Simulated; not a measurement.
## Nudged elastic band, with input and output: BH2F3

BH2F3, computed with RKS PBE0/def2-SVP.

It belongs to a series of runs on one base structure; here: band between the two ends. Figures and captions count atoms from 1; the log counts them from 0 in places.

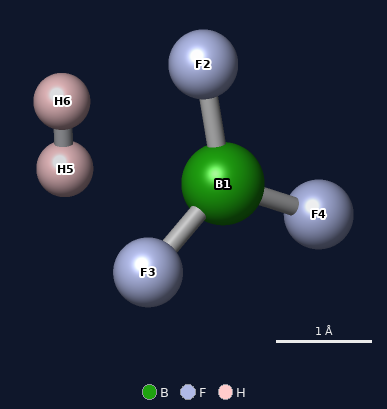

Figure 1. The input geometry (ball-and-stick view, seen at a tilt; atoms are numbered from 1 in the order of the input). Bond lengths as drawn: B–F 1.31 Å and H–H 0.76 Å.

Results in brief:

- outcome: converged
- highest image above the start: 1.904 eV
- highest image above the end: 0.747 eV
- hardware: 1 thread of Arm Neoverse V2, 24 GiB of memory available, shared host
- wall time: 2.2 min
- peak memory: 0.12 GiB

Remarks:

Whether the highest image is a saddle point, and of what order, was not checked.

The input:
```yaml
crystal:
  periodic: [false, false, false]
  atoms:
    - { symbol: B, position_ang: [-0.009512, 0.435378, 0.016652] }
    - { symbol: F, position_ang: [-0.016007, 0.811025, 1.273048] }
    - { symbol: F, position_ang: [1.127842, 0.288369, -0.617865] }
    - { symbol: F, position_ang: [-1.141018, 0.227367, -0.611208] }
    - { symbol: H, position_ang: [0.08549, -2.313222, 0.696247] }
    - { symbol: H, position_ang: [0.064604, -1.974816, 1.377326] }
basis:
  gaussian: { orbitals: def2-SVP }
hamiltonian:
  xc: pbe0
neb:
  order_check: false
  images: 7
  f_tol: 0.05
  max_iterations: 60
  spring: 20.0
  final_atoms:
    - { symbol: B, position_ang: [-0.12978015, -0.59258795, -0.36597553] }
    - { symbol: F, position_ang: [-0.15852225, -0.32731215, 1.91148115] }
    - { symbol: F, position_ang: [1.12365309, -0.15134438, -0.29239913] }
    - { symbol: F, position_ang: [-1.06083237, 0.29371035, -0.63743682] }
    - { symbol: H, position_ang: [-0.36247074, -1.76954968, -0.35969449] }
    - { symbol: H, position_ang: [0.69935142, 0.02118481, 1.87822481] }
  initial_path:
    images:
      - { positions_ang: [[-0.009512, 0.435378, 0.016652], [-0.016007, 0.811025, 1.273048], [1.127842, 0.288369, -0.617865], [-1.141018, 0.227367, -0.611208], [0.08549, -2.313222, 0.696247], [0.064604, -1.974816, 1.377326]] }
      - { positions_ang: [[-0.00743465, 0.32804993, 0.01433193], [-0.01255942, 0.60251486, 1.37406555], [1.13145436, 0.22162627, -0.6263405], [-1.14173729, 0.1739552, -0.62172829], [0.08051041, -2.08848748, 0.63532174], [0.06116559, -1.76355779, 1.35854958]] }
      - { positions_ang: [[-0.00535731, 0.22072187, 0.01201186], [-0.00911184, 0.39400473, 1.47508309], [1.13506673, 0.15488354, -0.634816], [-1.14245657, 0.1205434, -0.63224858], [0.07553083, -1.86375296, 0.57439648], [0.05772717, -1.55229957, 1.33977315]] }
      - { positions_ang: [[-0.00327996, 0.1133938, 0.00969179], [-0.00566427, 0.18549459, 1.57610064], [1.13867909, 0.08814081, -0.6432915], [-1.14317586, 0.0671316, -0.64276888], [0.07055124, -1.63901845, 0.51347122], [0.05428876, -1.34104136, 1.32099673]] }
      - { positions_ang: [[-0.00120262, 0.00606574, 0.00737172], [-0.00221669, -0.02301554, 1.67711818], [1.14229145, 0.02139808, -0.65176699], [-1.14389515, 0.0137198, -0.65328917], [0.06557166, -1.41428393, 0.45254596], [0.05085035, -1.12978315, 1.3022203]] }
      - { positions_ang: [[-0.033347, -0.14359768, -0.08596509], [-0.04129308, -0.09908969, 1.73570892], [1.13763186, -0.02178754, -0.56192503], [-1.12312945, 0.08371744, -0.64932608], [-0.04143894, -1.50310037, 0.24948585], [0.21297561, -0.84204116, 1.44622143]] }
      - { positions_ang: [[-0.06549138, -0.29326111, -0.17930191], [-0.08036947, -0.17516384, 1.79429967], [1.13297227, -0.06497315, -0.47208306], [-1.10236376, 0.15371508, -0.64536299], [-0.14844954, -1.5919168, 0.04642574], [0.37510088, -0.55429917, 1.59022256]] }
      - { positions_ang: [[-0.09763576, -0.44292453, -0.27263872], [-0.11944586, -0.251238, 1.85289041], [1.12831268, -0.10815877, -0.38224109], [-1.08159806, 0.22371272, -0.64139991], [-0.25546014, -1.68073324, -0.15663438], [0.53722615, -0.26655718, 1.73422369]] }
      - { positions_ang: [[-0.12978015, -0.59258795, -0.36597553], [-0.15852225, -0.32731215, 1.91148115], [1.12365309, -0.15134438, -0.29239913], [-1.06083237, 0.29371035, -0.63743682], [-0.36247074, -1.76954968, -0.35969449], [0.69935142, 0.02118481, 1.87822481]] }
```

Run as:
```bash
dft run input.yaml --threads 1 --pin off --max-ram 2048MiB --backend cpu --events-out ev --progress --plain --runs-dir out
```

The program's output:
```
Engine: dft, aarch64-unknown-linux-gnu
Functional definition: PBE0
  parameter a = 0.25
  parameter kappa = 0.804
  parameter beta = 0.06672455060314922
  exchange = (1 - a)*pbe_x(kappa = kappa, mu = beta*pi^2/3) + a*exact_x
  correlation = pbe_c(beta = beta)
688 factors; integrals over basis functions are off by at most 3.9e-4 eV
mean field evaluation 1: about -8845.8225 eV, gradient 3.9e1 eV
mean field evaluation 2: about -8844.4790 eV, gradient 5.0e1 eV
mean field evaluation 4: about -8847.9683 eV, gradient 2.7e-1 eV
mean field evaluation 8: about -8848.0269 eV, gradient 9.2e-3 eV
mean field -8848.02691129 eV, -325.1589915819 hartree, gradient 3.4e-5 eV, S^2 0.000000; 0 other end points of the search recorded, 0 dependent functions left out
the calculation of the forces begins
reference -8848.02693148 eV, -325.1589923239 hartree; 17, 17 occupied and 49, 49 virtual orbitals, 688 factors
689 factors; integrals over basis functions are off by at most 1.4e-3 eV
mean field evaluation 16: about -8846.8168 eV, gradient 1.0e0 eV
mean field -8846.86956848 eV, -325.1164600180 hartree, gradient 1.5e-5 eV, S^2 0.000000; 0 other end points of the search recorded, 0 dependent functions left out
[... from here on the field's lines of each further geometry are left out, up to the last ...]
NEB iter   1: max|band force component| = 4.853e1 eV/Å  barrier→ = 8.7405 eV  barrier← = 7.5832 eV  Δτ_max = 0.1996 Å  (210 SCF iters)
NEB iter   2: max|band force component| = 3.934e0 eV/Å  barrier→ = 1.9596 eV  barrier← = 0.8023 eV  Δτ_max = 0.1997 Å  (229 SCF iters)
NEB iter   3: max|band force component| = 2.532e0 eV/Å  barrier→ = 2.1726 eV  barrier← = 1.0153 eV  Δτ_max = 0.1653 Å  (200 SCF iters)
NEB iter   4: max|band force component| = 2.574e0 eV/Å  barrier→ = 2.0500 eV  barrier← = 0.8926 eV  Δτ_max = 0.0832 Å  (192 SCF iters)
NEB iter   5: max|band force component| = 8.391e-1 eV/Å  barrier→ = 1.7570 eV  barrier← = 0.5996 eV  Δτ_max = 0.0975 Å  (195 SCF iters)
NEB iter   6: max|band force component| = 8.503e-1 eV/Å  barrier→ = 1.6517 eV  barrier← = 0.4944 eV  Δτ_max = 0.0490 Å  (190 SCF iters)
NEB iter   7: max|band force component| = 7.578e-1 eV/Å  barrier→ = 1.5987 eV  barrier← = 0.4413 eV  CI = image 4  Δτ_max = 0.1000 Å  (193 SCF iters)
NEB iter   8: max|band force component| = 8.814e-1 eV/Å  barrier→ = 1.8069 eV  barrier← = 0.6496 eV  CI = image 4  Δτ_max = 0.0492 Å  (194 SCF iters)
NEB iter   9: max|band force component| = 6.546e-1 eV/Å  barrier→ = 1.8789 eV  barrier← = 0.7216 eV  CI = image 4  Δτ_max = 0.0492 Å  (189 SCF iters)
NEB iter  10: max|band force component| = 3.241e-1 eV/Å  barrier→ = 1.9103 eV  barrier← = 0.7529 eV  CI = image 4  Δτ_max = 0.0487 Å  (191 SCF iters)
NEB iter  11: max|band force component| = 5.690e-1 eV/Å  barrier→ = 1.9076 eV  barrier← = 0.7503 eV  CI = image 4  Δτ_max = 0.0245 Å  (196 SCF iters)
NEB iter  12: max|band force component| = 1.309e-1 eV/Å  barrier→ = 1.9060 eV  barrier← = 0.7487 eV  CI = image 4  Δτ_max = 0.0485 Å  (193 SCF iters)
NEB iter  13: max|band force component| = 3.152e-1 eV/Å  barrier→ = 1.9048 eV  barrier← = 0.7475 eV  CI = image 4  Δτ_max = 0.0218 Å  (168 SCF iters)
the calculation of the forces begins
reference -8846.82700243 eV, -325.1148957444 hartree; 17, 17 occupied and 49, 49 virtual orbitals, 690 factors
688 factors; integrals over basis functions are off by at most 1.9e-3 eV
mean field -8846.12268070 eV, -325.0890123985 hartree, gradient 1.0e-5 eV, S^2 0.000000; 1 other end points of the search recorded, 0 dependent functions left out
the calculation of the forces begins
reference -8846.12269944 eV, -325.0890130871 hartree; 17, 17 occupied and 49, 49 virtual orbitals, 688 factors
NEB iter  14: max|band force component| = 3.746e-2 eV/Å  barrier→ = 1.9042 eV  barrier← = 0.7469 eV  CI = image 4  Δτ_max = 0.0000 Å  (330 SCF iters)
```

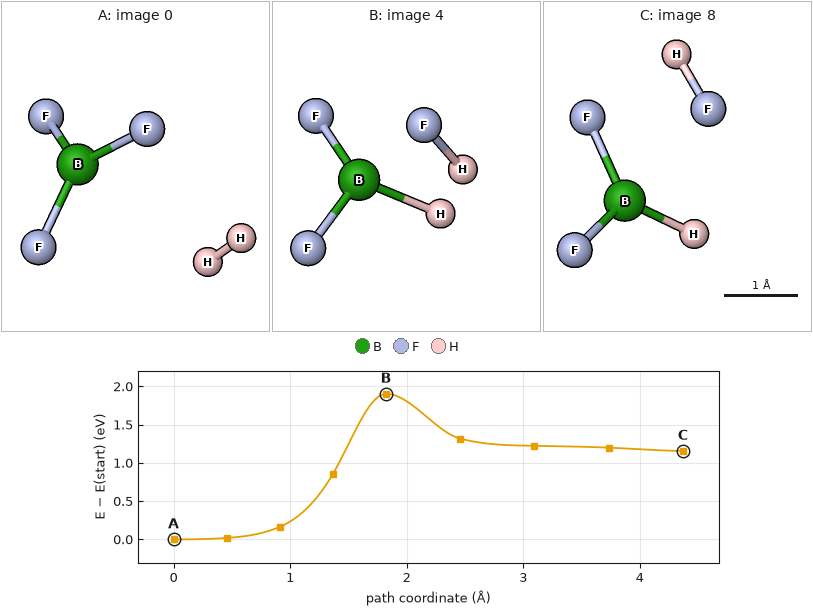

Figure 2. Images of the last band (counted from 0; ball-and-stick, seen at a tilt) above the energy along the path; the line is a cubic interpolation that uses the forces. The highest image is number 4, 1.904 eV above the start and 0.747 eV above the end (the climbing image); the end lies 1.157 eV above the start. The path is 4.37 Å long. The band converged in 14 iterations.

```
Total energy: -8846.12269944 eV, -325.0890130871 hartree
Atom 0 at     0.013640    -0.268056     0.004502 Å, force     0.007310    -0.002056    -0.005591 eV/Å
Atom 1 at     0.016976     0.097931     1.567562 Å, force    -0.000627    -0.026682    -0.006109 eV/Å
Atom 2 at     1.152135     0.122870    -0.545464 Å, force     0.022549    -0.008430     0.011643 eV/Å
Atom 3 at    -1.141541     0.087062    -0.534596 Å, force    -0.024102    -0.010046     0.018453 eV/Å
Atom 4 at     0.035823    -1.562304     0.354161 Å, force     0.001612     0.000967    -0.010102 eV/Å
Atom 5 at     0.034367    -1.003402     1.288035 Å, force    -0.006742     0.046248    -0.008295 eV/Å
Dipole moment:     0.006999    -0.366857     0.236894 e Å
this run last wrote the band of iteration 14 to [file]
```

The last band as extended XYZ (Å, eV, eV/Å):
```
6
Properties=species:S:1:pos:R:3:forces:R:3 image=0 energy=-8848.02691
B    -0.0095    0.4354    0.0167    0.0002  -0.0014  -0.0069
F    -0.0160    0.8110    1.2730    0.0001   0.0012   0.0040
F     1.1278    0.2884   -0.6179   -0.0013   0.0003   0.0015
F    -1.1410    0.2274   -0.6112    0.0011   0.0001   0.0014
H     0.0855   -2.3132    0.6962    0.0001   0.0000  -0.0006
H     0.0646   -1.9748    1.3773   -0.0001  -0.0001   0.0006
6
Properties=species:S:1:pos:R:3:forces:R:3 image=1 energy=-8848.00782
B    -0.0045    0.3069    0.0737   -0.0077   0.0383  -0.0227
F    -0.0129    0.7202    1.3196    0.0043   0.0500   0.0191
F     1.1332    0.1610   -0.5616    0.0100   0.0181  -0.0134
F    -1.1363    0.0970   -0.5539   -0.0102   0.0152  -0.0189
H     0.0752   -2.0583    0.5804    0.0018  -0.0581   0.0147
H     0.0567   -1.7527    1.2760    0.0018  -0.0635   0.0212
6
Properties=species:S:1:pos:R:3:forces:R:3 image=2 energy=-8847.86250
B     0.0011    0.1528    0.1238   -0.0123   0.3197  -0.0038
F    -0.0073    0.5438    1.3871   -0.0066   0.3154  -0.1031
F     1.1377    0.0846   -0.5339   -0.0010   0.0248   0.0223
F    -1.1332    0.0181   -0.5276   -0.0001   0.0233   0.0195
H     0.0589   -1.8269    0.4995    0.0086  -0.2800   0.0435
H     0.0541   -1.4982    1.1853    0.0114  -0.4032   0.0216
6
Properties=species:S:1:pos:R:3:forces:R:3 image=3 energy=-8847.16883
B     0.0084   -0.0599    0.1311   -0.0168   1.3009   0.7853
F     0.0039    0.3087    1.4694   -0.0380   1.1917  -0.5554
F     1.1419    0.0826   -0.5370   -0.0365  -0.2236   0.0954
F    -1.1340    0.0266   -0.5312    0.0441  -0.2231   0.1020
H     0.0486   -1.6397    0.4477    0.0147  -0.4812   0.4674
H     0.0427   -1.2442    1.1542    0.0325  -1.5647  -0.8946
6
Properties=species:S:1:pos:R:3:forces:R:3 image=4 energy=-8846.12268
B     0.0136   -0.2681    0.0045    0.0073  -0.0021  -0.0056
F     0.0170    0.0979    1.5676   -0.0006  -0.0267  -0.0061
F     1.1521    0.1229   -0.5455    0.0225  -0.0084   0.0116
F    -1.1415    0.0871   -0.5346   -0.0241  -0.0100   0.0185
H     0.0358   -1.5623    0.3542    0.0016   0.0010  -0.0101
H     0.0344   -1.0034    1.2880   -0.0067   0.0462  -0.0083
6
Properties=species:S:1:pos:R:3:forces:R:3 image=5 energy=-8846.70899
B     0.0003   -0.4151   -0.2587   -0.0008  -0.0919  -0.1790
F     0.0673    0.0449    1.7560    0.0033  -0.0421   0.1275
F     1.1366    0.1316   -0.6383   -0.0052   0.0307  -0.0413
F    -1.1357    0.1723   -0.5721    0.0012   0.0282  -0.0410
H    -0.0085   -1.5724    0.1197   -0.0082  -0.0068  -0.1550
H     0.0513   -0.8872    1.7276    0.0096   0.0819   0.2888
6
Properties=species:S:1:pos:R:3:forces:R:3 image=6 energy=-8846.80214
B    -0.0640   -0.4679   -0.4076    0.0053  -0.0046  -0.0058
F     0.0541    0.0314    1.8017   -0.0029  -0.0039   0.0066
F     1.0919    0.0912   -0.7060   -0.0016   0.0020  -0.0016
F    -1.1642    0.2214   -0.6238   -0.0010   0.0011  -0.0050
H    -0.1169   -1.6402   -0.1314   -0.0071  -0.0009  -0.0110
H     0.3105   -0.7619    2.2013    0.0073   0.0064   0.0169
6
Properties=species:S:1:pos:R:3:forces:R:3 image=7 energy=-8846.82698
B    -0.1162   -0.5330   -0.4077   -0.0068  -0.0027  -0.0028
F    -0.1470   -0.1097    1.8344   -0.0281  -0.0228   0.0079
F     1.0989   -0.0217   -0.5228    0.0027  -0.0071   0.0257
F    -1.1402    0.2441   -0.6853    0.0043   0.0061  -0.0070
H    -0.2598   -1.7139   -0.2323   -0.0120  -0.0063  -0.0173
H     0.6756   -0.3917    2.1480    0.0399   0.0327  -0.0066
6
Properties=species:S:1:pos:R:3:forces:R:3 image=8 energy=-8846.86957
B    -0.1298   -0.5926   -0.3660    0.0080  -0.0041  -0.0028
F    -0.1585   -0.3273    1.9115   -0.0012  -0.0036   0.0035
F     1.1237   -0.1513   -0.2924    0.0080   0.0005   0.0033
F    -1.0608    0.2937   -0.6374   -0.0132   0.0084  -0.0035
H    -0.3625   -1.7695   -0.3597   -0.0030  -0.0038   0.0021
H     0.6994    0.0212    1.8782    0.0014   0.0026  -0.0025
```
